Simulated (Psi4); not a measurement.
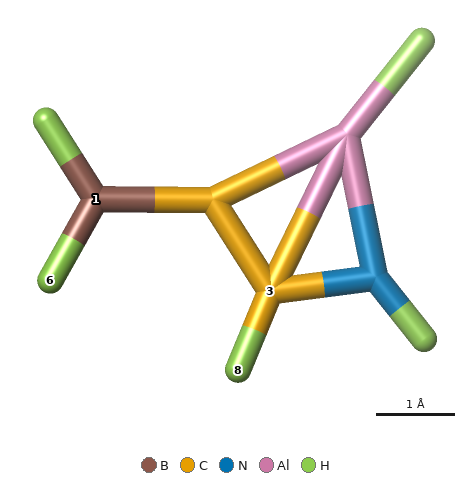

Fig. 1: The structure as given in the input (stick view, seen on its broad side; atoms are numbered from 1 in the order of the input). Sticks mark near contacts.

## C2H5AlBN (charge +1): single-point calculation

The run: single-point calculation of C2H5AlBN, charge +1, multiplicity 2. Method and program: MP2/def2-SVPD, UHF (Psi4 1.11).

The geometry was optimised with mp2/def2-SVPD.

## The input (input.inp)
```
memory 1600 MB

molecule system {
  1 2
  B     -2.40995450     1.09209918    -2.70362172
  C     -0.26997383     0.46781115    -0.92149282
  C     -0.62476235    -0.89410502     1.32535375
  N      1.53268883    -1.29082278     2.71669484
  Al     3.23550592     0.50791870     0.15460416
  H     -4.53025178     0.39497355    -2.18430986
  H     -2.10094459     2.26517691    -4.63500308
  H     -2.45135462    -1.62733009     2.00014849
  H      1.47324183    -2.25404264     4.36710605
  H      6.11093965     1.20329634    -0.11208344
  units bohr
  symmetry c1
}

set reference uhf
set num_frozen_docc 9

e_tot, wfn = energy('mp2/def2-SVPD', return_wfn=True)
print_variables()
```

Machine: 1 thread of Intel Xeon @ 2.90GHz (Ice Lake), 64 GiB of memory available, shared host.

Launched with:
```bash
psi4 -i input.inp -o input.out -n 1
```

## Output
```
Psi4 1.11 release

    SCF Algorithm Type (re)set to DF.

   => Loading Basis Set <=

    Name: DEF2-SVPD
    Role: ORBITAL
    Keyword: BASIS

         ---------------------------------------------------------
                                   SCF
                              UHF Reference
                        1 Threads,   1525 MiB Core
         ---------------------------------------------------------

  ==> Geometry <==

    Molecular point group: c1
    Full point group: C1

    Geometry (in Bohr), charge = 1, multiplicity = 2:

       Center              X                  Y                   Z               Mass
    ------------   -----------------  -----------------  -----------------  -----------------
         B           -3.273582801048     1.061018010155    -2.910035229350    11.009305360000
         C           -1.133602131048     0.436729980155    -1.127906329350    12.000000000000
         C           -1.488390651048    -0.925186189845     1.118940240650    12.000000000000
         N            0.669060528952    -1.321903949845     2.510281330650    14.003074004430
         AL           2.371877618952     0.476837530155    -0.051809349350    26.981538530000
         H           -5.393880081048     0.363892380155    -2.390723369350     1.007825032230
         H           -2.964572891048     2.234095740155    -4.841416589350     1.007825032230
         H           -3.314982921048    -1.658411259845     1.793734980650     1.007825032230
         H            0.609613528952    -2.285123809845     4.160692540650     1.007825032230
         H            5.247311348952     1.172215170155    -0.318496949350     1.007825032230

  Running in c1 symmetry.

  Rotational constants: A =      0.26428  B =      0.12045  C =      0.08274 [cm^-1]
  Rotational constants: A =   7922.76530  B =   3611.06053  C =   2480.49399 [MHz]
  Nuclear repulsion =  177.715594959376119

  Charge       = 1
  Multiplicity = 2
  Electrons    = 41
  Nalpha       = 21
  Nbeta        = 20

  ==> Algorithm <==

  SCF Algorithm Type is DF.
  DIIS enabled.
  MOM disabled.
  Fractional occupation disabled.
  Guess Type is SAD.
  Energy threshold   = 1.00e-08
  Density threshold  = 1.00e-08
  Integral threshold = 1.00e-12

  ==> Primary Basis <==

  Basis Set: DEF2-SVPD
    Blend: DEF2-SVPD
    Number of shells: 62
    Number of basis functions: 144
    Number of Cartesian functions: 154
    Spherical Harmonics?: true
    Max angular momentum: 2

   => Loading Basis Set <=

    Name: (DEF2-SVPD AUX)
    Role: JKFIT
    Keyword: DF_BASIS_SCF

  ==> Integral Setup <==

  DFHelper Memory: AOs need 0.086 GiB; user supplied 1.118 GiB.
  SCF_SUBTYPE=INCORE selected. In-core MEM_DF algorithm will be used.
  Using in-core AOs.

  ==> MemDFJK: Density-Fitted J/K Matrices <==

    J tasked:                   Yes
    K tasked:                   Yes
    wK tasked:                   No
    Memory [MiB]:              1144
    Algorithm:                 Core
    Schwarz Cutoff:           1E-12
    Mask sparsity (%):       1.3600
    Fitting Condition:        1E-10

   => Auxiliary Basis Set <=

  Basis Set: (DEF2-SVPD AUX)
    Blend: DEF2-UNIVERSAL-JKFIT
    Number of shells: 168
    Number of basis functions: 520
    Number of Cartesian functions: 615
    Spherical Harmonics?: true
    Max angular momentum: 4

  Minimum eigenvalue in the overlap matrix is 9.4753000716E-05.
  Reciprocal condition number of the overlap matrix is 9.4511736663E-06.
    Using symmetric orthogonalization.

  ==> Pre-Iterations <==

  SCF Guess: Superposition of Atomic Densities via on-the-fly atomic UHF (no occupation information).

   -------------------------
    Irrep   Nso     Nmo
   -------------------------
     A        144     144
   -------------------------
    Total     144     144
   -------------------------

  ==> Iterations <==

                           Total Energy        Delta E     RMS |[F,P]|

   @DF-UHF iter SAD:  -398.45773447817635   -3.98458e+02   0.00000e+00
   @DF-UHF iter   1:  -399.02124605492571   -5.63512e-01   2.86886e-03 DIIS/ADIIS
   @DF-UHF iter   2:  -399.12480724324706   -1.03561e-01   1.42984e-03 DIIS/ADIIS
   @DF-UHF iter   3:  -399.15008252192786   -2.52753e-02   3.90803e-04 DIIS/ADIIS
   @DF-UHF iter   4:  -399.15780939069242   -7.72687e-03   2.14664e-04 DIIS/ADIIS
   @DF-UHF iter   5:  -399.16055387097367   -2.74448e-03   1.43555e-04 DIIS/ADIIS
   @DF-UHF iter   6:  -399.16267159056548   -2.11772e-03   8.29140e-05 DIIS
   @DF-UHF iter   7:  -399.16323491839961   -5.63328e-04   5.32822e-05 DIIS
   @DF-UHF iter   8:  -399.16347118880651   -2.36270e-04   2.20319e-05 DIIS
   @DF-UHF iter   9:  -399.16351301874101   -4.18299e-05   1.08435e-05 DIIS
   @DF-UHF iter  10:  -399.16352338735692   -1.03686e-05   7.09330e-06 DIIS
   @DF-UHF iter  11:  -399.16352903817852   -5.65082e-06   5.66048e-06 DIIS
   @DF-UHF iter  12:  -399.16353376624875   -4.72807e-06   5.39898e-06 DIIS
   @DF-UHF iter  13:  -399.16353449355984   -7.27311e-07   5.50914e-06 DIIS
   @DF-UHF iter  14:  -399.16353102499090    3.46857e-06   4.50239e-06 DIIS
   @DF-UHF iter  15:  -399.16352847629929    2.54869e-06   2.56772e-06 DIIS
   @DF-UHF iter  16:  -399.16352874278641   -2.66487e-07   1.28966e-06 DIIS
   @DF-UHF iter  17:  -399.16352889455180   -1.51765e-07   7.75412e-07 DIIS
   @DF-UHF iter  18:  -399.16352896426940   -6.97176e-08   4.22780e-07 DIIS
   @DF-UHF iter  19:  -399.16352898294713   -1.86777e-08   2.82178e-07 DIIS
   @DF-UHF iter  20:  -399.16352899025242   -7.30529e-09   1.45729e-07 DIIS
   @DF-UHF iter  21:  -399.16352899249898   -2.24657e-09   6.12587e-08 DIIS
   @DF-UHF iter  22:  -399.16352899284561   -3.46631e-10   3.30003e-08 DIIS
   @DF-UHF iter  23:  -399.16352899292110   -7.54881e-11   2.18648e-08 DIIS
   @DF-UHF iter  24:  -399.16352899296612   -4.50200e-11   1.11841e-08 DIIS
   @DF-UHF iter  25:  -399.16352899297954   -1.34150e-11   7.24567e-09 DIIS
  Energy and wave function converged.

  ==> Post-Iterations <==

   @Spin Contamination Metric:   2.403656404E-02
   @S^2 Expected:                7.500000000E-01
   @S^2 Observed:                7.740365640E-01
   @S   Expected:                5.000000000E-01
   @S   Observed:                5.000000000E-01

    Orbital Energies [Eh]
    ---------------------

    Alpha Occupied:

       1A    -58.748226     2A    -15.774940     3A    -11.557640
       4A    -11.452502     5A     -7.784566     6A     -5.170645
       7A     -3.490801     8A     -3.488127     9A     -3.485300
      10A     -1.428630    11A     -1.219596    12A     -0.998214
      13A     -0.961992    14A     -0.843631    15A     -0.783854
      16A     -0.757537    17A     -0.728579    18A     -0.702931
      19A     -0.677463    20A     -0.636087    21A     -0.558801

    Alpha Virtual:

      22A     -0.140434    23A     -0.101589    24A     -0.082970
      25A     -0.076158    26A     -0.048287    27A     -0.034149
      28A     -0.015318    29A     -0.010513    30A      0.002506
      31A      0.015621    32A      0.030758    33A      0.036465
      34A      0.040715    35A      0.061442    36A      0.071998
      37A      0.073294    38A      0.087912    39A      0.096101
      40A      0.104305    41A      0.106777    42A      0.114273
      43A      0.139683    44A      0.155372    45A      0.170752
      46A      0.186903    47A      0.205773    48A      0.217162
      49A      0.220552    50A      0.225296    51A      0.226924
      52A      0.247528    53A      0.255243    54A      0.262071
      55A      0.274968    56A      0.287357    57A      0.302532
      58A      0.305097    59A      0.315623    60A      0.324604
      61A      0.325009    62A      0.328426    63A      0.336670
      64A      0.356919    65A      0.365017    66A      0.367671
      67A      0.371094    68A      0.384611    69A      0.399477
      70A      0.420653    71A      0.424787    72A      0.447063
      73A      0.455788    74A      0.462023    75A      0.481544
      76A      0.488080    77A      0.517694    78A      0.562947
      79A      0.565148    80A      0.592629    81A      0.599909
      82A      0.643294    83A      0.653091    84A      0.659416
      85A      0.698472    86A      0.716919    87A      0.726611
      88A      0.752520    89A      0.754472    90A      0.797032
      91A      0.864223    92A      0.873477    93A      0.942008
      94A      0.962562    95A      0.970245    96A      0.995427
      97A      1.028606    98A      1.071704    99A      1.084655
     100A      1.114658   101A      1.129698   102A      1.178033
     103A      1.225388   104A      1.237566   105A      1.311892
     106A      1.316360   107A      1.355166   108A      1.370815
     109A      1.523242   110A      1.566335   111A      1.582987
     112A      1.680866   113A      1.690143   114A      1.701469
     115A      1.758388   116A      1.790429   117A      1.800419
     118A      1.855248   119A      1.877683   120A      1.915646
     121A      1.923957   122A      1.927629   123A      2.022191
     124A      2.051307   125A      2.074008   126A      2.090008
     127A      2.182479   128A      2.238696   129A      2.270057
     130A      2.303593   131A      2.357230   132A      2.460852
     133A      2.474917   134A      2.501682   135A      2.636054
     136A      2.670289   137A      2.725559   138A      2.782913
     139A      2.862240   140A      2.890754   141A      3.102738
     142A      3.176268   143A      3.404269   144A      3.680880

    Beta Occupied:

       1A    -58.746338     2A    -15.775898     3A    -11.557109
       4A    -11.436458     5A     -7.784339     6A     -5.167428
       7A     -3.486709     8A     -3.484485     9A     -3.481422
      10A     -1.419645    11A     -1.172741    12A     -0.961661
      13A     -0.943659    14A     -0.831312    15A     -0.747969
      16A     -0.727998    17A     -0.703466    18A     -0.670304
      19A     -0.639136    20A     -0.539227

    Beta Virtual:

      21A     -0.264515    22A     -0.139186    23A     -0.089397
      24A     -0.076599    25A     -0.074258    26A     -0.040884
      27A     -0.031094    28A     -0.013321    29A     -0.000190
      30A      0.005608    31A      0.016546    32A      0.032619
      33A      0.039139    34A      0.047336    35A      0.069282
      36A      0.073253    37A      0.076029    38A      0.090606
      39A      0.096403    40A      0.107028    41A      0.107627
      42A      0.120319    43A      0.143199    44A      0.159489
      45A      0.180474    46A      0.191195    47A      0.207051
      48A      0.220572    49A      0.222346    50A      0.229527
      51A      0.236774    52A      0.257027    53A      0.266655
      54A      0.270286    55A      0.277884    56A      0.290330
      57A      0.305831    58A      0.310223    59A      0.316274
      60A      0.326454    61A      0.332159    62A      0.333586
      63A      0.342189    64A      0.357560    65A      0.369658
      66A      0.372666    67A      0.373393    68A      0.392525
      69A      0.404569    70A      0.422015    71A      0.426077
      72A      0.449371    73A      0.459162    74A      0.471297
      75A      0.483562    76A      0.497474    77A      0.529306
      78A      0.563802    79A      0.572112    80A      0.595228
      81A      0.605496    82A      0.647784    83A      0.658652
      84A      0.670880    85A      0.703989    86A      0.728895
      87A      0.732479    88A      0.757940    89A      0.761876
      90A      0.798898    91A      0.874021    92A      0.895559
      93A      0.952360    94A      0.971227    95A      0.976508
      96A      1.001722    97A      1.041675    98A      1.078485
      99A      1.089813   100A      1.122585   101A      1.154856
     102A      1.190213   103A      1.234357   104A      1.237296
     105A      1.315052   106A      1.322564   107A      1.353767
     108A      1.384427   109A      1.531874   110A      1.568620
     111A      1.586351   112A      1.691814   113A      1.700837
     114A      1.712781   115A      1.765644   116A      1.803770
     117A      1.806778   118A      1.875216   119A      1.891954
     120A      1.919018   121A      1.931571   122A      1.945322
     123A      2.029748   124A      2.055216   125A      2.082920
     126A      2.093514   127A      2.206748   128A      2.250765
     129A      2.279699   130A      2.306171   131A      2.366472
     132A      2.467927   133A      2.480945   134A      2.517764
     135A      2.655375   136A      2.669371   137A      2.732457
     138A      2.787881   139A      2.860391   140A      2.897958
     141A      3.112910   142A      3.182858   143A      3.405688
     144A      3.683079

    Final Occupation by Irrep:
              A
    DOCC [    20 ]
    SOCC [     1 ]
    NA   [    21 ]
    NB   [    20 ]

  @DF-UHF Final Energy:  -399.16352899297954

   => Energetics <=

    Nuclear Repulsion Energy =            177.7155949593761193
    One-Electron Energy =                -892.2308898419312300
    Two-Electron Energy =                 315.3517658895755176
    Total Energy =                       -399.1635289929795363

  UHF NO Occupations:
  HONO-2 :   19  A 1.9966891
  HONO-1 :   20  A 1.9944422
  HONO-0 :   21  A 1.0000000
  LUNO+0 :   22  A 0.0055578
  LUNO+1 :   23  A 0.0033109
  LUNO+2 :   24  A 0.0017763
  LUNO+3 :   25  A 0.0007371

Computation Completed

Properties will be evaluated at   0.000000,   0.000000,   0.000000 [a0]

Properties computed using the SCF density matrix

 Multipole Moments:

 ------------------------------------------------------------------------------------
     Multipole            Electronic (a.u.)      Nuclear  (a.u.)        Total (a.u.)
 ------------------------------------------------------------------------------------

 L = 1.  Multiply by 2.5417464519 to convert [e a0] to [Debye]
 Dipole X            :          2.8921117           -2.3985490            0.4935627
 Dipole Y            :          0.6801146           -0.8534187           -0.1733041
 Dipole Z            :         -0.2363910            0.6982657            0.4618747
 Magnitude           :                                                    0.6978300

 ------------------------------------------------------------------------------------

	total time  =          3 seconds =       0.05 minutes

  //>>>>>>>>>>>>>>>>>>>>>>>>>>>>>>>>>>>//
  //               DFMP2               //
  //<<<<<<<<<<<<<<<<<<<<<<<<<<<<<<<<<<<//

   => Loading Basis Set <=

    Name: (DEF2-SVPD AUX)
    Role: RIFIT
    Keyword: DF_BASIS_MP2

	 --------------------------------------------------------
	                          DF-MP2
	      2nd-Order Density-Fitted Moller-Plesset Theory
	              UMP2 Wavefunction,   1 Threads

	 --------------------------------------------------------

	 --------------------------------------------------------
	                 NBF =   144, NAUX =   449
	 --------------------------------------------------------
	   CLASS    FOCC     OCC    AOCC    AVIR     VIR    FVIR
	   ALPHA       9      21      12     123     123       0
	    BETA       9      20      11     124     124       0
	 --------------------------------------------------------

	-----------------------------------------------------------
	 ==================> DF-MP2 Energies <====================
	-----------------------------------------------------------
	 Reference Energy          =    -399.1635289929795363 [Eh]
	 Singles Energy            =      -0.0000000000000000 [Eh]
	 Same-Spin Energy          =      -0.1316871730906796 [Eh]
	 Opposite-Spin Energy      =      -0.4229720103426362 [Eh]
	 Correlation Energy        =      -0.5546591834333158 [Eh]
	 Total Energy              =    -399.7181881764128661 [Eh]
	-----------------------------------------------------------
	 ================> DF-SCS-MP2 Energies <==================
	-----------------------------------------------------------
	 SCS Same-Spin Scale       =       0.3333333333333333 [-]
	 SCS Opposite-Spin Scale   =       1.2000000000000000 [-]
	 SCS Same-Spin Energy      =      -0.0438957243635599 [Eh]
	 SCS Opposite-Spin Energy  =      -0.5075664124111634 [Eh]
	 SCS Correlation Energy    =      -0.5514621367747232 [Eh]
	 SCS Total Energy          =    -399.7149911297542531 [Eh]
	-----------------------------------------------------------

	total time  =          0 seconds =       0.00 minutes

  Variable Map:
  ----------------------------------------------------------------------------
  "CURRENT CORRELATION ENERGY"           =>      -0.554659183433
  "CURRENT ENERGY"                       =>    -399.718188176413
  "CURRENT REFERENCE ENERGY"             =>    -399.163528992980
  "CUSTOM SCS-MP2 CORRELATION ENERGY"    =>      -0.551462136775
  "CUSTOM SCS-MP2 TOTAL ENERGY"          =>    -399.714991129754
  "DD SOLVATION ENERGY"                  =>       0.000000000000
  "HF KINETIC ENERGY"                    =>     397.978789956161
  "HF POTENTIAL ENERGY"                  =>    -797.142318949141
  "HF TOTAL ENERGY"                      =>    -399.163528992980
  "HF VIRIAL RATIO"                      =>       2.002976889891
  "MP2 CORRELATION ENERGY"               =>      -0.554659183433
  "MP2 DOUBLES ENERGY"                   =>      -0.554659183433
  "MP2 OPPOSITE-SPIN CORRELATION ENERGY" =>      -0.422972010343
  "MP2 SAME-SPIN CORRELATION ENERGY"     =>      -0.131687173091
  "MP2 SINGLES ENERGY"                   =>      -0.000000000000
  "MP2 TOTAL ENERGY"                     =>    -399.718188176413
  "NUCLEAR REPULSION ENERGY"             =>     177.715594959376
  "ONE-ELECTRON ENERGY"                  =>    -892.230889841931
  "PCM POLARIZATION ENERGY"              =>       0.000000000000
  "PE ENERGY"                            =>       0.000000000000
  "SCF ITERATION ENERGY"                 =>    -399.163528992980
  "SCF ITERATIONS"                       =>      25.000000000000
  "SCF TOTAL ENERGY"                     =>    -399.163528992980
  "SCS-MP2 CORRELATION ENERGY"           =>      -0.551462136775
  "SCS-MP2 TOTAL ENERGY"                 =>    -399.714991129754
  "TWO-ELECTRON ENERGY"                  =>     315.351765889576

  Array Variable Map:
  ----------------------------------------------------------------------------
  "CURRENT DIPOLE"                       =>       0.493562735037 ... 0.461874731839 1 by 3
  "SCF DIPOLE"                           =>       0.493562735037 ... 0.461874731839 1 by 3
  "SCF TOTAL ENERGIES"                   =>    -398.457734478176 ... -399.163528992980 1 by 26

    Psi4 run time: 0:00:03.66
```

## Summary

| quantity | value |
| --- | --- |
| outcome | converged |
| total energy | −399.718188 hartree |
| SCF energy | −399.163529 hartree |
| MP2 energy | −399.718188 hartree |
| correlation energy | −0.554659 hartree |
| basis functions | 144 |
| ⟨S²⟩ | 0.774 |
| wall time | 4.8 s |
| peak memory | 0.28 GiB |
